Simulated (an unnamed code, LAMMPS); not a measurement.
glassy 57SiO2-27Al2O3-16BaO (mol %): Lowdin charge (valence less population).

Level of theory: Kohn-Sham DFT, PBEsol, PAW (set soft_2), plane waves, in the unnamed code. Settings: cutoff 420 eV, 1×1×1 k-mesh, fixed occupations. One k-point samples the zone, so gaps and level spacings can miss the band edges. The levels lack spin–orbit coupling, which is large for the heavy elements here.

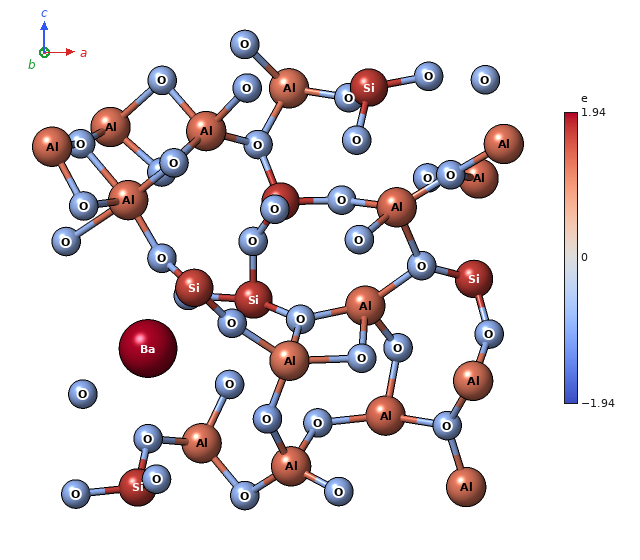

Atoms coloured by Lowdin charge (valence less population). Drawn is a slice 4 Å thick, seen along the normal of the ac plane. Bonds to atoms that aren't drawn are left out.

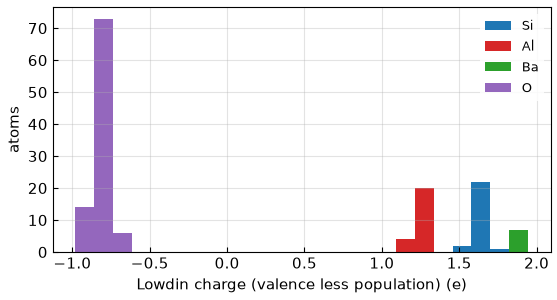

Lowdin charge (valence less population) as a stacked histogram.

Q: What does this show?

Of the Lowdin charge (valence less population) by atom, the largest in size is 1.94 e, on Ba55; means by element: Si 1.65, Al 1.26, Ba 1.91, O -0.81. Electrons move towards the most electronegative element, O, which turns negative.

Measured cost of this study's runs, whether or not they are used above (Ba7Al24Si25O93, 149 atoms), on shared hosts:

| program | run | level | k-mesh | cutoff | hardware | wall time |
| --- | --- | --- | --- | --- | --- | --- |
| unnamed code | dynamics of 102 steps | PBEsol | 1×1×1 | 420 eV | 4 threads of Arm Neoverse V2 | 27 min |
| unnamed code | SCF and DOS | PBEsol | 1×1×1 | 420 eV | 4 threads of Arm Neoverse V2 | 46 s |

[Hosts, paths, dates, database ids (printed as entryN), source tags and the programs' standing remarks are cut or masked in the printed files.]
